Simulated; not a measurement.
**MoS₂: single-point calculation**

- system: MoS₂ (slab, 3 atoms in the cell)
- method: DFT PBE+D3(BJ), scalar-relativistic, plane waves, PAW, PAW set soft_1, no spin polarisation

Figures and captions count atoms from 1; the log counts them from 0 in places.

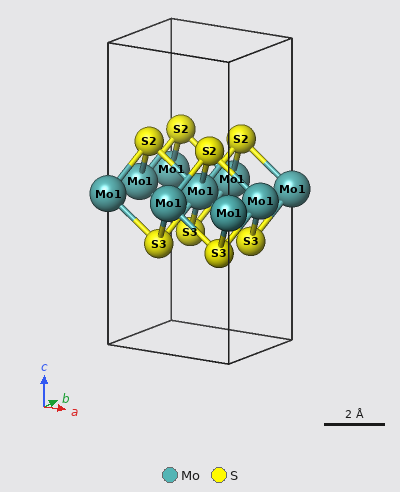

The input geometry (ball-and-stick view of the 2 × 2 repeat of the cell, with the vacuum cut short, seen slightly off an axis; atoms are numbered from 1 in the order of the input). An atom can appear more than once, as a periodic image.

### Input
```yaml
crystal:
  lattice:
    - [3.1348195697, 0.0, 0.0]
    - [-1.5674097849, 2.7148333837, 0.0]
    - [0.0, 0.0, 18.7189726581]
  atoms:
    - { symbol: Mo, position: [0.0, 0.0, 0.2996684931] }
    - { symbol: S, position: [0.3333333333, 0.6666666667, 0.3856500455] }
    - { symbol: S, position: [0.6666666667, 0.3333333333, 0.2136869407] }
basis:
  ecutwfc: 420
kpoints:
  mp_grid: { grid: [9, 9, 1] }
hamiltonian:
  xc: pbe
  pseudopotentials: { kind: paw, paw: { folder: soft_1 } }
  dispersion: d3bj
scf:
  occupations: { method: gaussian, width: 0.1 }
output:
  forces: true
  eigenvalues: true
efield:
  axis: 3
  dipole_correction: true
  ramp_width: 0.04
```

Launched with:
```bash
dft run input.yaml --threads 1 --pin off --max-ram 3072MiB --backend cpu --events-out ev --progress --plain --runs-dir out
```

### Log
```
Engine: dft, x86_64-unknown-linux-gnu
Pseudopotentials: kind: paw
Pseudopotential: Mo, paw, valence charge 14, recommended cutoff 420 eV (normal), [file]
Pseudopotential: S, paw, valence charge 6, recommended cutoff 420 eV (normal), [file]
Functional definition: PBE
  parameter kappa = 0.804
  parameter beta = 0.06672455060314922
  exchange = pbe_x(kappa = kappa, mu = beta*pi^2/3)
  correlation = pbe_c(beta = beta)
Crystal: 3 atoms, lattice volume = 159.308 Å³
Basis set: ecut = 420 eV, 3075 PW (Γ), exchange–correlation on 48×48×256 points (8 copies of the dense FFT grid, shifted against one another)
Bands: 17, of which v1, the nominal top of the filled ones, is band 13 counted from 1 (12 counted from 0)
Symmetry: 6 space group operations
k-points: 12 of 81 (time reversal used)
Non-local potential: Mo, projectors of the file, l = 0: 3, l = 1: 2, l = 2: 2, l = 3: 1
Non-local potential: S, projectors of the file, l = 0: 2, l = 1: 2, l = 2: 1
PAW form: soft (Blöchl's): semilocal exchange-correlation on the pseudo side does not see the compensation charge
PAW one-centre angular grid: Mo, 590 points (default); XC on 64 Gauss nodes
PAW one-centre angular grid: S, 110 points (default); XC on 64 Gauss nodes
Initial density: superposition of atomic densities (neutral atoms: chi_scale 0, normalization atom)
Initial wavefunctions: pseudopotential atomic-orbital guess
Functional: x = pbe(κ = 0.804, μ = 0.2195149727645171), c = pbe(β = 0.06672455060314922)
SCF iter   1: F=—  HF=-6764.494480 eV  |F-HF|=—  |Δ(HF+E_count)|=         —  Δρ=5.25e-2  dr2=7.45e0  ethr=3.10e-3  p=0.000 e·Å  D=1.17e-6 V/Å  ΔV_dip=-0.00 eV  dr2_dipole=1.12e-8  V_vac-E_F(+/−)=5.49/5.49 eV  ⟨swp⟩=11.4  Hψ=1694  notcnv=0
efield: sawtooth ramp at fractional position 0.7797 (placed from the atoms, in the widest stretch of the axis that holds none; the zero of the levels goes with the place), width 0.0400; the density the first Hamiltonian is built on has a dipole p = 0.000 e·Å; the dipole correction subtracts the counter field D = 1.17e-6 V/Å, which shifts the + side's vacuum level by -0.00 eV against the − side's; the planar-averaged density in the ramp window peaks in size at 1.6e-6 e/Å³
preconditioner: auto → LDOS  [metal: Δε(μ)=0.007 eV  Ē_g=8.770 eV  σ=0.100 eV  W_gap=0.04  n_scr=12 (ndim 8)  ℏωp=12.5 eV  f_vac=0.627  D(μ)=1.87/eV (n_scr^D=8)  β→1.0]
SCF iter   2: F=—  HF=-6763.221836 eV  |F-HF|=—  |Δ(HF+E_count)|=    1.27e0  Δρ=2.70e-2  dr2=1.10e0  ethr=3.10e-3  p=-0.001 e·Å  D=-1.56e-3 V/Å  ΔV_dip=0.03 eV  dr2_dipole=1.89e-4  V_vac-E_F(+/−)=4.68/4.65 eV  ⟨swp⟩=3.4  Hψ=635  notcnv=0  defer=1
SCF iter   3: F=—  HF=-6763.004023 eV  |F-HF|=—  |Δ(HF+E_count)|=   2.18e-1  Δρ=5.82e-3  dr2=1.27e-1  ethr=3.10e-3  p=0.000 e·Å  D=1.20e-4 V/Å  ΔV_dip=-0.00 eV  dr2_dipole=2.16e-5  V_vac-E_F(+/−)=5.49/5.49 eV  ⟨swp⟩=3.8  Hψ=621  notcnv=0  defer=1
SCF iter   4: F=—  HF=-6762.969639 eV  |F-HF|=—  |Δ(HF+E_count)|=   3.44e-2  Δρ=2.28e-3  dr2=2.05e-2  ethr=4.89e-4  p=-0.000 e·Å  D=-1.09e-4 V/Å  ΔV_dip=0.00 eV  dr2_dipole=2.42e-6  V_vac-E_F(+/−)=5.12/5.11 eV  ⟨swp⟩=2.8  Hψ=409  notcnv=0  defer=1
SCF iter   5: F=—  HF=-6762.968130 eV  |F-HF|=—  |Δ(HF+E_count)|=   1.51e-3  Δρ=3.71e-4  dr2=1.05e-4  ethr=7.88e-5  p=0.000 e·Å  D=9.37e-5 V/Å  ΔV_dip=-0.00 eV  dr2_dipole=8.13e-10  V_vac-E_F(+/−)=5.15/5.15 eV  ⟨swp⟩=2.2  Hψ=270  notcnv=0  defer=1
SCF iter   6: F=—  HF=-6762.968236 eV  |F-HF|=—  |Δ(HF+E_count)|=   1.06e-4  Δρ=7.56e-5  dr2=4.67e-6  ethr=4.02e-7  p=-0.000 e·Å  D=-7.31e-5 V/Å  ΔV_dip=0.00 eV  dr2_dipole=2.57e-8  V_vac-E_F(+/−)=5.15/5.15 eV  ⟨swp⟩=3.3  Hψ=458  notcnv=0  defer=1
SCF iter   7: F=—  HF=-6762.968193 eV  |F-HF|=—  |Δ(HF+E_count)|=   4.24e-5  Δρ=2.15e-5  dr2=1.21e-6  ethr=1.79e-8  p=0.000 e·Å  D=5.07e-5 V/Å  ΔV_dip=-0.00 eV  dr2_dipole=8.58e-9  V_vac-E_F(+/−)=5.15/5.15 eV  ⟨swp⟩=2.8  Hψ=404  notcnv=0  defer=1
SCF iter   8: F=-6762.968193 eV  HF=-6762.968193 eV  |F-HF|=2.09e-8  |Δ(HF+E_count)|=   1.43e-8  Δρ=4.63e-6  dr2=6.18e-8  ethr=3.85e-10  p=-0.000 e·Å  D=-4.88e-6 V/Å  ΔV_dip=0.00 eV  dr2_dipole=8.55e-11  V_vac-E_F(+/−)=5.15/5.15 eV  ⟨swp⟩=8.0  Hψ=1288  notcnv=0
SCF 1 converged in 8 iterations: F = -6762.968193 eV  dr2 = 6.18e-8
  greatest PAW one-centre occupation: 0.999 electrons in one spin orbital (limit 2), on the Mo atom at site 0 (counted from 0), in its partial waves of l = 0
SCF converged after 8 iterations
Free energy (F): -6762.968193 eV
Harris-Foulkes:  -6762.968193 eV  (|F-HF|=2.09e-8)
Internal energy: -6762.963616 eV  (E = F + TS)
E sigma→0 (E₀):  -6762.965904 eV
Entropy (-TS):   -0.004578 eV (-1.526 meV/atom)
Fermi energy:    0.296452 eV
Dipole field:    D = 0.000009 V/Å  (p = 0.000008 e·Å, saw-weighted, corrected)
Work function:   Φ+ = 5.1512 eV   Φ− = 5.1513 eV
Levels:          The Fermi level and band energies are counted from a zero that moves with the ramp; work functions are not
--- Per-component energies (eV) ---
  E_band       = -434.412103
  E_kinetic    = 633.632565
  E_local      = -14772.532771  (includes V_loc(G=0)·N_el)
  E_nonlocal   = 217.152384
  E_hartree    = 7025.429001
  E_xc         = -353.868869
  E_vxc        = -384.949925  (∫ρ·V_xc dr)
  E_paw        = -4428.662201  (= ΣΔE_a)
  E_vpaw       = -178.592054  (= ΣTr[D̂ρ^β])
  E_aug_tail   = 0.000045  (compensation charges beyond the density's cutoff)
  E_efield     = 0.000000  (sawtooth field / dipole correction)
  E_vefield    = 0.000000  (∫n·V_field dr)
  E_ewald      = 4916.850769
  E_disp       = -0.964539  (pairwise vdW)
  E_smearing   = -0.004578  (= −TS)
  E_closure    = 0.000000  (closes the sum)
  Σ components = -6762.968193   (vs F -6762.968193, Δ=0.00e0)
--- Forces (eV/Å), atoms counted from 1 ---
  atom   1  Mo    -0.00000000     0.00000000    -0.00002796
  atom   2  S     -0.00000000    -0.00000000    -0.02884271
  atom   3  S      0.00000000     0.00000000     0.02879425
  max |Σ_I F_I| component: 7.64e-5 eV/Å
--- Band table (eV; the first three rows and the last of 12) ---
  k-point 0: bands = ["-61.3954", "-35.4679", "-35.3303", "-35.3303", "-14.6073", "-13.4925", "-6.1188", "-3.3326", "-3.3326", "-2.7572", "-0.7751", "-0.4753", "-0.4753", "0.3208", "0.3208", "3.5984", "3.5984"]
  k-point 1: bands = ["-61.3901", "-35.4579", "-35.3811", "-35.3419", "-14.4072", "-13.4191", "-5.8603", "-4.0805", "-3.2252", "-2.2472", "-1.5023", "-1.0253", "-0.7364", "0.5361", "0.8197", "3.0382", "3.5141"]
  k-point 2: bands = ["-61.3767", "-35.5083", "-35.4323", "-35.3712", "-13.8617", "-13.2151", "-5.2855", "-4.7322", "-3.4840", "-3.1263", "-1.9461", "-1.4535", "-1.0384", "0.7837", "1.2079", "2.7932", "3.5116"]
  k-point 11: bands = ["-61.3444", "-35.6250", "-35.6250", "-35.3710", "-12.3613", "-12.3613", "-5.3322", "-5.3321", "-5.1477", "-3.5520", "-3.5520", "-3.4834", "0.7976", "0.7976", "1.4001", "3.6440", "3.6440"]
```

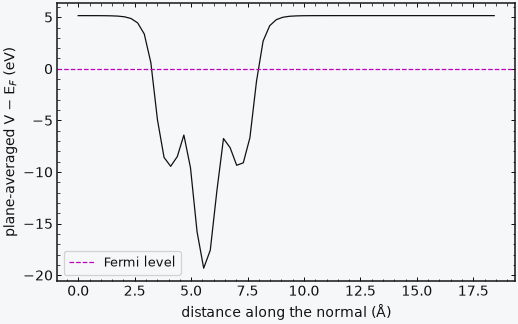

Plane average of the electrostatic potential energy of an electron across the cell, from the Fermi level. The vacuum level lies 5.15 eV above the Fermi level.

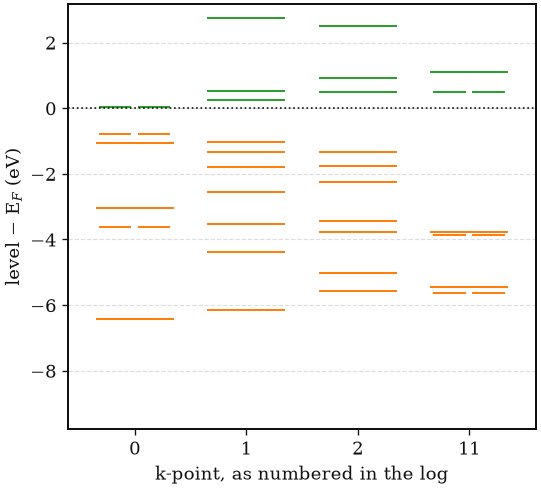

Kohn–Sham levels near the Fermi level (dotted) at the few k-points that the log prints; levels within 0.02 eV of each other stand side by side. The system is metallic on the full mesh.

### Summary

```csv
quantity,value
outcome,converged
electrons treated,26
free energy,−6762.9682 eV
"work function, top face",5.15 eV
"work function, bottom face",5.15 eV
Fermi energy,0.296 eV
gap on the k-point mesh,none (metallic)
work function (upper face),5.15 eV
largest force (length of the vector),0.029 eV/Å
hardware,"1 thread of Intel Xeon @ 2.50GHz (Skylake/Cascade Lake), 32 GiB of memory available, shared host"
wall time,3.5 s
peak memory,0.39 GiB
```
